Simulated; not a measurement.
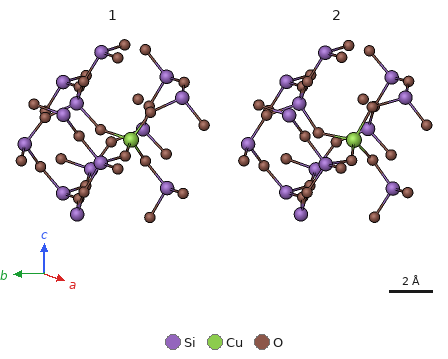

Two geometries of a defect cell of composition Si$_{23}$CuO$_{48}$, drawn at one scale. One is the start of a relaxation, the other its converged end. A ball-and-stick model of the atoms within 5.0 Å of the atom that moves most (axes of the cell of the calculation (origin shifted)), seen from a free direction.

Level of theory: DFT, PBEsol, PAW, plane waves. Settings: plane-wave cutoff 420 eV; k-point mesh 1 × 1 × 1; mesh shifted by (0.25, 0.25, 0.25); collinear spin; atoms relaxed in a fixed cell; force threshold 0.03 eV/Å; at most 80 steps.

Which geometry has the lower energy?

Structure 2 is the relaxed one. The atom that moves furthest is an O atom (0.33 Å roughly along [0 3 −1]). Largest moves by element: O 0.33 Å, Si 0.10 Å, Cu 0.06 Å. The lattice vectors keep their values. Among the contacts that change: Cu–O 1.593 → 1.810 Å, Cu–O 1.627 → 1.811 Å, Cu–O 1.652 → 1.794 Å, O–Si 1.549 → 1.625 Å. Among the angles between lasting bonds that change: Si–O–Cu 146.0° → 131.3°, Si–O–Cu 144.7° → 131.2°, Si–O–Cu 142.7° → 131.4°. The energy falls by 3.047 eV per cell of the calculation in 5 geometry steps. The largest force component goes from 6.7 to 0.012 eV/Å.

The PBEsol relaxation behind this (72 atoms in its input) took 6.3 s (wall time) on one NVIDIA GB200 GPU, with 8 threads of Arm Neoverse V2. Launch command: `dft run in.yaml --threads 8 --pin off --max-ram 118750MiB --runs-dir r --events-out ev --progress --plain --backend cuda --devices 0, --max-vram 170GiB`. The host was shared, so the time is rough. The program was a development build.
